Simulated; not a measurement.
# Lu3NbF: a trial structure relaxed, part 3 of 3

The task: take a trial cell of Lu3NbF to zero force and stress.

DFT PBE, scalar-relativistic, plane waves, PAW. Earlier steps stand in the parts before.

## 4. Final relaxation

The end of the coarse run is made exact in the group found at a tolerance of 0.06 Å and reduced to its primitive cell.

Contents of input.yaml:

```yaml
crystal:
  lattice:
    - [5.7361043196, 0.0, 0.0]
    - [0.0, 5.7361043196, 0.0]
    - [0.0, 0.0, 4.8780857333]
  atoms:
    - { symbol: Lu, position: [0.5, 0.0, 0.5] }
    - { symbol: Lu, position: [0.0, 0.5, 0.5] }
    - { symbol: Lu, position: [0.5, 0.5, 0.5] }
    - { symbol: Nb, position: [0.5, 0.5, 0.0], spin: 0.7 }
    - { symbol: F, position: [0.0, 0.0, 0.0] }
basis:
  ecutwfc: 420
kpoints:
  mp_grid: { grid: [8, 8, 8] }
hamiltonian:
  xc: pbe
scf:
  occupations: { method: gaussian, width: 0.1 }
output:
  forces: true
  stress: true
  eigenvalues: true
  populations: true
magnetization:
  spin_polarized: true
relax:
  adjacent_minimum: "off"
  f_tol: 0.01
  max_steps: 80
  cell: { stress_tol: 0.05 }
```

Launch:

```sh
dft run input.yaml --threads 1 --pin off --max-ram 2560MiB --backend cpu --events-out ev --progress --plain --runs-dir out
```

Log:

```text
Warning: RAYON_NUM_THREADS=1 ignored (pool sized by the plan → 1); use --threads N
Lu: projections on atomic orbitals take those of the free atom [Kr 4d10] 4f14 5s2 5p6 5d1 6s2, of charge +0.00 (hamiltonian.pseudopotentials.projection_atoms); the dataset's partial waves leave at most 5.1e-5 of an orbital's norm unspanned inside its sphere
Engine: dft, x86_64-unknown-linux-gnu
Pseudopotentials: kind: paw
Pseudopotential: Lu, paw, valence charge 25, recommended cutoff 420 eV (normal), Lu.paw
Pseudopotential: Nb, paw, valence charge 13, recommended cutoff 420 eV (normal), Nb.paw
Pseudopotential: F, paw, valence charge 7, recommended cutoff 420 eV (normal), F.paw
Functional definition: PBE
  parameter kappa = 0.804
  parameter beta = 0.06672455060314922
  exchange = pbe_x(kappa = kappa, mu = beta*pi^2/3)
  correlation = pbe_c(beta = beta)
Crystal: 5 atoms, lattice volume = 160.503 Å³
Basis set: ecut = 420 eV, 3141 PW (Γ), exchange–correlation on 80×80×72 points (8 copies of the dense FFT grid, shifted against one another)
Bands: 58, of which v1, the nominal top of the filled ones, is band 48 counted from 1 (47 counted from 0)
Symmetry: 16 space group operations
Space group: P4/mmm (ITA 123), of the structure as read, at distance tolerance 5.4e-5 Å
Magnetic group: BNS 123.339 (UNI 999), of the structure as read, at distance tolerance 5.4e-5 Å
k-points: 75 of 512
Non-local potential: Lu, projectors of the file, l = 0: 3, l = 1: 2, l = 2: 2, l = 3: 3
Non-local potential: Nb, projectors of the file, l = 0: 3, l = 1: 2, l = 2: 2, l = 3: 1
Non-local potential: F, projectors of the file, l = 0: 2, l = 1: 2, l = 2: 1
PAW form: soft (Blöchl's): semilocal exchange-correlation on the pseudo side does not see the compensation charge
PAW one-centre angular grid: Lu, 590 points (default); XC on 64 Gauss nodes
PAW one-centre angular grid: Nb, 590 points (default); XC on 64 Gauss nodes
PAW one-centre angular grid: F, 110 points (default); XC on 64 Gauss nodes
Starting moments: Σ|m| = 0.7 μB on 1 of 5 sites
Initial wavefunctions: pseudopotential atomic-orbital guess
Functional: x = pbe(κ = 0.804, μ = 0.2195149727645171), c = pbe(β = 0.06672455060314922)
SCF iter   1: F=—  HF=-49629.316704 eV  |F-HF|=—  |Δ(HF+E_count)|=         —  Δρ=1.97e-1 (↑1.97e-1 ↓1.97e-1)  dr2=4.91e2  dr2_m=2.53e-2  M=0.759 μB ∫|m|=0.831 μB  β_m=0.30  ethr=3.10e-3  ⟨swp⟩=7.0  Hψ=39869  notcnv=0
Mixer restart at iter 1: flushing history
preconditioner: auto → Kerker (q_TF=auto, 2.500 Å⁻¹)  [metal: Δε(μ)=0.003 eV  Ē_g=9.185 eV  σ=0.100 eV  W_gap=0.02  n_scr=38 (ndim 8)  ℏωp=23.3 eV  f_vac=0.057  D(μ)=4.75/eV (n_scr^D=30)]
spin=Collinear: Kerker preconditioning applied to the charge; magnetization (m = ρ↑ − ρ↓) channel mixes plain (no charge-response kernel on spin).
SCF iter   2: F=—  HF=-49556.266416 eV  |F-HF|=—  |Δ(HF+E_count)|=    7.31e1  Δρ=3.97e-2 (↑3.97e-2 ↓3.91e-2)  dr2=2.96e1  dr2_m=1.07e-2  M=0.520 μB ∫|m|=0.635 μB  β_m=0.31  ethr=3.10e-3  ⟨swp⟩=10.3  Hψ=49008  notcnv=0  defer=539
SCF iter   3: F=—  HF=-49553.204182 eV  |F-HF|=—  |Δ(HF+E_count)|=    3.06e0  Δρ=2.55e-2 (↑2.48e-2 ↓2.55e-2)  dr2=1.52e1  dr2_m=5.07e-3  M=0.537 μB ∫|m|=0.668 μB  β_m=0.45  ethr=3.10e-3  ⟨swp⟩=5.8  Hψ=19653  notcnv=0  defer=523
SCF iter   4: F=—  HF=-49550.673294 eV  |F-HF|=—  |Δ(HF+E_count)|=    2.53e0  Δρ=1.18e-2 (↑1.18e-2 ↓1.13e-2)  dr2=3.23e0  dr2_m=7.33e-3  M=0.662 μB ∫|m|=0.736 μB  β_m=0.48  ethr=3.10e-3  ⟨swp⟩=6.7  Hψ=20321  notcnv=1  defer=556
SCF iter   5: F=—  HF=-49550.493081 eV  |F-HF|=—  |Δ(HF+E_count)|=   1.80e-1  Δρ=8.29e-3 (↑8.29e-3 ↓7.19e-3)  dr2=1.81e0  dr2_m=5.75e-3  M=0.746 μB ∫|m|=0.802 μB  β_m=0.54  ethr=3.10e-3  ⟨swp⟩=5.1  Hψ=16122  notcnv=0  defer=536
SCF iter   6: F=—  HF=-49549.920193 eV  |F-HF|=—  |Δ(HF+E_count)|=   5.73e-1  Δρ=7.57e-3 (↑7.14e-3 ↓7.57e-3)  dr2=4.41e-1  dr2_m=1.68e-3  M=0.964 μB ∫|m|=1.000 μB  β_m=0.54  ethr=1.90e-3  ⟨swp⟩=6.5  Hψ=22069  notcnv=0  defer=545
SCF iter   7: F=—  HF=-49550.002502 eV  |F-HF|=—  |Δ(HF+E_count)|=         —  Δρ=4.40e-3 (↑3.23e-3 ↓4.40e-3)  dr2=1.65e-1  dr2_m=4.78e-3  M=1.097 μB ∫|m|=1.151 μB  β_m=0.54  ethr=4.64e-4  ⟨swp⟩=3.3  Hψ=18375  notcnv=0  defer=541
Mixer restart at iter 7: flushing history
SCF iter   8: F=—  HF=-49550.062454 eV  |F-HF|=—  |Δ(HF+E_count)|=   6.00e-2  Δρ=3.07e-3 (↑2.37e-3 ↓3.07e-3)  dr2=9.46e-2  dr2_m=2.13e-3  M=1.131 μB ∫|m|=1.199 μB  β_m=0.77  ethr=1.74e-4  ⟨swp⟩=2.9  Hψ=15711  notcnv=0  defer=533
SCF iter   9: F=—  HF=-49550.100647 eV  |F-HF|=—  |Δ(HF+E_count)|=   3.82e-2  Δρ=2.18e-3 (↑2.07e-3 ↓2.18e-3)  dr2=5.10e-2  dr2_m=3.76e-4  M=1.167 μB ∫|m|=1.261 μB  β_m=0.62  ethr=9.95e-5  ⟨swp⟩=4.2  Hψ=19464  notcnv=0  defer=542
SCF iter  10: F=—  HF=-49550.072264 eV  |F-HF|=—  |Δ(HF+E_count)|=   2.84e-2  Δρ=1.18e-3 (↑1.04e-3 ↓1.18e-3)  dr2=1.71e-2  dr2_m=4.87e-5  M=1.185 μB ∫|m|=1.304 μB  β_m=0.72  ethr=5.37e-5  ⟨swp⟩=4.5  Hψ=21934  notcnv=0  defer=543
SCF iter  11: F=—  HF=-49550.080440 eV  |F-HF|=—  |Δ(HF+E_count)|=   8.18e-3  Δρ=9.06e-4 (↑8.84e-4 ↓9.06e-4)  dr2=1.13e-2  dr2_m=1.43e-5  M=1.183 μB ∫|m|=1.310 μB  β_m=0.66  ethr=1.80e-5  ⟨swp⟩=3.1  Hψ=18795  notcnv=0  defer=536
SCF iter  12: F=—  HF=-49550.079663 eV  |F-HF|=—  |Δ(HF+E_count)|=   7.76e-4  Δρ=4.34e-4 (↑4.15e-4 ↓4.34e-4)  dr2=5.48e-3  dr2_m=7.24e-6  M=1.182 μB ∫|m|=1.313 μB  β_m=0.69  ethr=1.19e-5  ⟨swp⟩=3.0  Hψ=16194  notcnv=0  defer=532
SCF iter  13: F=—  HF=-49550.079324 eV  |F-HF|=—  |Δ(HF+E_count)|=   3.39e-4  Δρ=2.63e-4 (↑2.38e-4 ↓2.63e-4)  dr2=1.65e-3  dr2_m=2.56e-6  M=1.181 μB ∫|m|=1.315 μB  β_m=0.67  ethr=5.77e-6  ⟨swp⟩=1.8  Hψ=10721  notcnv=0  defer=534
SCF iter  14: F=—  HF=-49550.079224 eV  |F-HF|=—  |Δ(HF+E_count)|=   1.00e-4  Δρ=1.74e-4 (↑1.74e-4 ↓1.69e-4)  dr2=3.08e-4  dr2_m=4.63e-6  M=1.178 μB ∫|m|=1.317 μB  β_m=0.71  ethr=1.73e-6  ⟨swp⟩=2.0  Hψ=14470  notcnv=0  defer=536
SCF iter  15: F=—  HF=-49550.079219 eV  |F-HF|=—  |Δ(HF+E_count)|=   4.67e-6  Δρ=9.13e-5 (↑8.01e-5 ↓9.13e-5)  dr2=5.06e-5  dr2_m=2.71e-6  M=1.177 μB ∫|m|=1.316 μB  β_m=0.83  ethr=3.25e-7  ⟨swp⟩=2.2  Hψ=14008  notcnv=0  defer=538
SCF iter  16: F=—  HF=-49550.079194 eV  |F-HF|=—  |Δ(HF+E_count)|=   2.57e-5  Δρ=2.53e-5 (↑2.45e-5 ↓2.53e-5)  dr2=8.71e-6  dr2_m=2.60e-7  M=1.174 μB ∫|m|=1.311 μB  β_m=0.91  ethr=5.32e-8  ⟨swp⟩=2.0  Hψ=16179  notcnv=0  defer=537
SCF iter  17: F=—  HF=-49550.079196 eV  |F-HF|=—  |Δ(HF+E_count)|=   2.53e-6  Δρ=1.91e-5 (↑1.50e-5 ↓1.91e-5)  dr2=4.92e-6  dr2_m=8.37e-8  M=1.173 μB ∫|m|=1.310 μB  β_m=0.96  ethr=9.17e-9  ⟨swp⟩=2.2  Hψ=15737  notcnv=0  defer=537
SCF iter  18: F=—  HF=-49550.079198 eV  |F-HF|=—  |Δ(HF+E_count)|=   2.05e-6  Δρ=8.83e-6 (↑8.83e-6 ↓8.46e-6)  dr2=1.08e-6  dr2_m=8.81e-9  M=1.173 μB ∫|m|=1.308 μB  β_m=0.98  ethr=5.18e-9  ⟨swp⟩=2.3  Hψ=12457  notcnv=0  defer=537
SCF iter  19: F=—  HF=-49550.079199 eV  |F-HF|=—  |Δ(HF+E_count)|=   3.29e-7  Δρ=4.49e-6 (↑3.51e-6 ↓4.49e-6)  dr2=1.70e-7  dr2_m=3.75e-9  M=1.173 μB ∫|m|=1.308 μB  β_m=0.97  ethr=1.14e-9  ⟨swp⟩=2.1  Hψ=14894  notcnv=0  defer=537
SCF iter  20: F=—  HF=-49550.079198 eV  |F-HF|=—  |Δ(HF+E_count)|=   3.18e-8  Δρ=2.55e-6 (↑2.50e-6 ↓2.55e-6)  dr2=2.44e-8  dr2_m=2.82e-9  M=1.173 μB ∫|m|=1.308 μB  β_m=0.77  ethr=1.79e-10  ⟨swp⟩=3.0  Hψ=17957  notcnv=0  defer=537
SCF iter  21: F=—  HF=-49550.079198 eV  |F-HF|=—  |Δ(HF+E_count)|=   3.09e-8  Δρ=1.55e-6 (↑1.55e-6 ↓7.34e-7)  dr2=1.65e-8  dr2_m=9.17e-10  M=1.173 μB ∫|m|=1.308 μB  β_m=0.89  ethr=2.57e-11  ⟨swp⟩=16.8  Hψ=69372  notcnv=0
iter 22 did not close the SCF: its close was put off until two iterations running show no level that it waits for move by more than its bar (scf_convergence_deferred on its scf_iter line)
SCF iter  22: F=-49550.079198 eV  HF=-49550.079198 eV  |F-HF|=6.80e-9  |Δ(HF+E_count)|=   1.96e-9  Δρ=6.40e-7 (↑6.40e-7 ↓5.90e-7)  dr2=1.43e-9  dr2_m=1.96e-10  M=1.173 μB ∫|m|=1.308 μB  β_m=0.71  ethr=1.74e-11  ⟨swp⟩=4.6  Hψ=31201  notcnv=0
SCF iter  23: F=-49550.079198 eV  HF=-49550.079198 eV  |F-HF|=1.15e-9  |Δ(HF+E_count)|=   1.03e-9  Δρ=4.12e-7 (↑2.52e-7 ↓4.12e-7)  dr2=1.35e-9  dr2_m=4.19e-11  M=1.173 μB ∫|m|=1.308 μB  ethr=1.51e-12  ⟨swp⟩=2.0  Hψ=35449  notcnv=0
SCF 1 converged in 23 iterations: F = -49550.079198 eV  dr2 = 1.35e-9
relax step   1: F+E_penalty+E_count = -49550.07919846 eV  Δ(F+E_penalty+E_count) = +0.000e0 eV  max|allowed force component| = 9.094e-28 eV/Å  Δτ_max = 0.0000 Å  P = -0.547 GPa  Ω = 160.503 Å³  (23 SCF iters, dr2 threshold 1.00e-7 eV, accepted)
[... 23 lines left out ...]
relax step   2: F+E_penalty+E_count = -49550.09533085 eV  Δ(F+E_penalty+E_count) = -1.613e-2 eV  max|allowed force component| = 5.128e-29 eV/Å  Δτ_max = 0.0000 Å  P = +0.004 GPa  Ω = 158.611 Å³  energy of the carried Pulay correction = +1.242e-3 eV  (13 SCF iters, dr2 threshold 5.00e-7 eV, accepted)
[... 16 lines left out ...]
relax step   3: F+E_penalty+E_count = -49550.09553737 eV  Δ(F+E_penalty+E_count) = -2.065e-4 eV  max|allowed force component| = 4.342e-28 eV/Å  Δτ_max = 0.0000 Å  P = +0.017 GPa  Ω = 158.710 Å³  energy of the carried Pulay correction = +1.180e-3 eV  (11 SCF iters, dr2 threshold 7.45e-8 eV, accepted)
[... 16 lines left out ...]
relax step   4: F+E_penalty+E_count = -49550.09455507 eV  Δ(F+E_penalty+E_count) = +9.823e-4 eV  max|allowed force component| = 3.718e-28 eV/Å  Δτ_max = 0.0000 Å  P = +0.006 GPa  Ω = 158.710 Å³  stress off target by 1.70e-2 GPa  SCF on the basis re-selected at this cell (its energy is not comparable with the rows above)  (11 SCF iters)
basis re-selected at this cell: Δ(F+E_penalty+E_count) = +9.823e-4 eV, ΔP = -0.011 GPa vs the last step (what re-selecting the basis moved, of the pressure what is left beyond the Pulay correction that the steps carried, after the strain that the cell walked since its last selection, with what the two solves' SCF thresholds leave and, on support functions, any second-order correction that the steps lacked; it is no measure of the basis error at this ecutwfc). This SCF's stress stands 1.70e-2 GPa from its target on what of the cell is left free (relax.cell.stress_tol is 5.00e-2 GPa) and its largest allowed force component is 3.72e-28 eV/Å (relax.f_tol is 1.00e-2 eV/Å): within both
SCF converged after 11 iterations
Magnetization: 1.0792 μB (48.0396 up, 46.9604 down)
Absolute magnetization: 1.2051 μB (∫|ρ↑−ρ↓|, with the PAW one-centre terms)
Spin contamination: 0.0574 ħ² per cell (⟨S²⟩ above its minimum at these occupations)
Per-site moments (μB) at R_I (Å): [(0.005404110504361323, 1.186049587661893), (0.005404110504361539, 1.186049587661893), (0.004498726773010854, 0.9898775221475977), (0.4738130075021586, 0.9898775221475977), (0.016988290456421484, 1.544853110572657)]
Free energy (F): -49550.094555 eV
Harris-Foulkes:  -49550.094555 eV  (|F-HF|=2.18e-11)
Internal energy: -49550.069656 eV  (E = F + TS)
E sigma→0 (E₀):  -49550.082105 eV
Entropy (-TS):   -0.024899 eV (-4.980 meV/atom)
Fermi energy:    8.483196 eV
--- Per-component energies (eV) ---
  E_band       = -610.645275
  E_kinetic    = 1855.255829
  E_local      = -26744.169532  (includes V_loc(G=0)·N_el)
  E_nonlocal   = 1927.696220
  E_hartree    = 11277.615995
  E_xc         = -905.783272
  E_vxc        = -1084.580462  (∫ρ·V_xc dr)
  E_paw        = -25398.125116  (= ΣΔE_a)
  E_vpaw       = 879.918311  (= ΣTr[D̂ρ^β])
  E_aug_tail   = 0.002134  (compensation charges beyond the density's cutoff)
  E_ewald      = -11562.561913
  E_smearing   = -0.024899  (= −TS)
  E_closure    = -0.000000  (closes the sum)
  Σ components = -49550.094555   (vs F -49550.094555, Δ=0.00e0)
--- Forces (eV/Å), atoms counted from 1 ---
  atom   1  Lu    -0.00000000     0.00000000     0.00000000
  atom   2  Lu     0.00000000     0.00000000     0.00000000
  atom   3  Lu     0.00000000    -0.00000000     0.00000000
  atom   4  Nb     0.00000000     0.00000000     0.00000000
  atom   5  F      0.00000000     0.00000000     0.00000000
  max |Σ_I F_I| component: 1.35e-27 eV/Å
--- Stress (GPa, compression-positive) ---
        0.016997       0.000000       0.000000
        0.000000       0.016997       0.000000
        0.000000       0.000000      -0.014859
  P = ⅓ Tr σ = 0.0064 GPa (0.064 kbar)
--- Band table (eV; the first three rows and the last of 150) ---
  k-point 0 ↑: bands = ["-48.7238", "-48.7203", "-46.7573", "-46.1227", "-23.1384", "-22.6053", "-22.6053", "-19.4856", "-19.4856", "-19.3842", "-19.3842", "-19.3613", "-19.3531", "-17.0747", "-17.0747", "-16.6820", "-12.1159", "2.5482", "2.5492", "2.5492", "2.5540", "2.5666", "2.5666", "2.5756", "2.5756", "2.5769", "2.5818", "2.5826", "2.5868", "2.5868", "2.5951", "4.0848", "4.3860", "4.3976", "4.3976", "4.4510", "4.4808", "4.4955", "4.4955", "6.1946", "6.1946", "6.2020", "6.2483", "6.2483", "6.6898", "6.6918", "7.1487", "8.4123", "8.9910", "9.1032", "9.9025", "10.3067", "10.3067", "11.1321", "11.3386", "11.3386", "12.0607", "12.0607"]
[... 3 lines left out ...]
--- Relaxed structure (3 steps of the walk, 3 accepted, 1 SCFs on fresh bases) ---
  F+E_penalty+E_count = -49550.09455507 eV   max|allowed force component| = 3.718e-28 eV/Å   (the final SCF, on the basis selected at the relaxed cell)
  cell:  # Å, volume = 158.7104 Å³
    - [5.750543455330392, 0.0, 0.0]
    - [0.0, 5.750543455330392, 0.0]
    - [0.0, 0.0, 4.799406167988353]
  atoms:
    - { symbol: Lu, position: [0.49999999999999994, -9.269350331498409e-36, 0.49999999999999994] }
    - { symbol: Lu, position: [-9.440507065599652e-35, 0.49999999999999994, 0.49999999999999994] }
    - { symbol: Lu, position: [0.49999999999999994, 0.49999999999999994, 0.49999999999999994] }
    - { symbol: Nb, position: [0.49999999999999994, 0.49999999999999994, 0.0] }
    - { symbol: F, position: [1.4895226277301365e-34, 1.5945118734374512e-35, 0.0] }
--- Löwdin populations: 5 sites ---
  site symbol       q [e]    m [muB]
     0     Lu     24.3358     0.0386
     1     Lu     24.3358     0.0386
     2     Lu     25.6937     0.0125
     3     Nb     12.8372     0.9601
     4      F      7.6066     0.0131
  spilling = 0.002010 (of n_electrons = 95.000000)
```

It took 22 min on 1 thread of Intel Xeon at 2.50GHz (Skylake/Cascade Lake), shared host; peak memory 1.1 GiB.

The steps of the relaxation:

```csv
step,E - E(step 1) (eV/cell),largest force component (eV/Å),pressure (GPa),volume (Å³)
1,0.0000,0.0000,-0.55,160.50
2,-0.0161,0.0000,0.00,158.61
3,-0.0163,0.0000,0.02,158.71
4,-0.0154,0.0000,0.01,158.71
```

Step 1 is the start. Step 4 repeats the geometry before it on a plane-wave basis chosen anew for that cell, so its energy need not be comparable with the rows above.

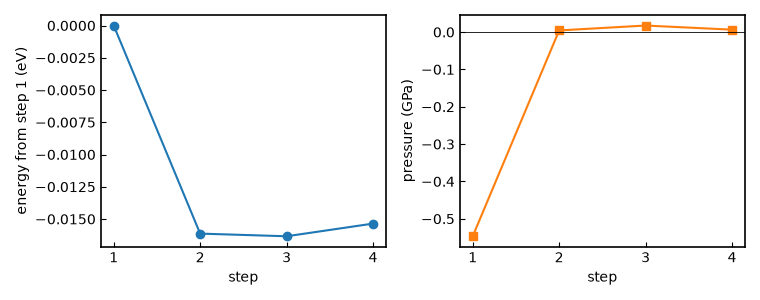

Energy and pressure along the relaxation.

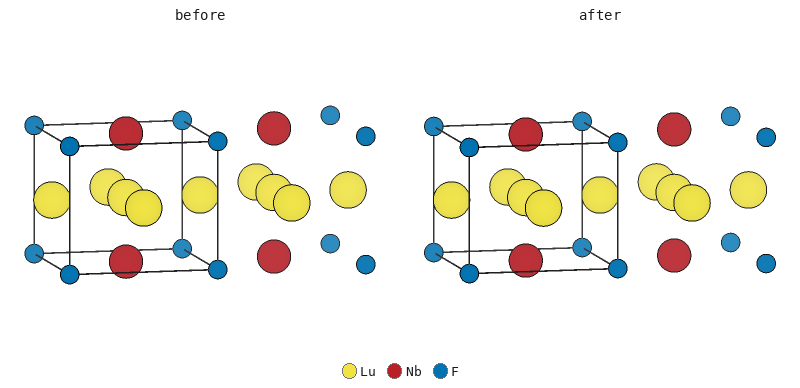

Before and after, at one scale. The change is too small to see at this scale.

|  | before | after | change |
| --- | --- | --- | --- |
| a (Å) | 5.736 | 5.751 | +0.3 % |
| b (Å) | 5.736 | 5.751 | +0.3 % |
| c (Å) | 4.878 | 4.799 | -1.6 % |
| volume (Å³/atom) | 32.10 | 31.74 | -1.1 % |
| shortest distance (Å) | 2.439 | 2.400 | -1.6 % |
| space group (0.01 Å) | P4/mmm | P4/mmm | same |

The run keeps the 16 symmetry operations of the start, so it could not have lowered the symmetry.

Site by site:

```tsv
atom	moment in the atom's sphere (μB)	Löwdin electrons
Lu1	0.01	24.34
Lu2	0.01	24.34
Lu3	0.00	25.69
Nb4	0.47	12.84
F5	0.02	7.61
```

The Löwdin counts miss 0.19 of the 95 electrons, which the atomic orbitals do not span, so they are no charges.

## 5. Outcome

What follows sums up all 3 parts. Changes of volume or cell count from the first structure of part 1.

```
                                                              quantity                                                                      value
                                symmetry at the end (tolerance 0.05 Å)                                               space group P4/mmm (No. 123)
                                                     conventional cell  a = 5.751 Å, b = 5.751 Å, c = 4.799 Å, α = 90.00°, β = 90.00°, γ = 90.00°
                                                                volume                                                              31.74 Å³/atom
energy over the elements (uncorrected; H, N, O, F and Cl as molecules)                                                              +1.01 eV/atom
                                                       gap on the mesh                                                               none (metal)
                                                          total moment                                                               1.08 μB/cell
```

What this shows: The space group P4/mmm (No. 123) is kept, and the volume per atom grows by 59.3 % from the first guess. With a positive formation energy it can't be a ground state. No finished test with a distortion of lower symmetry is shown, so the end may be a saddle point. Spin-orbit coupling is left out for Lu. Other magnetic orders were not searched.
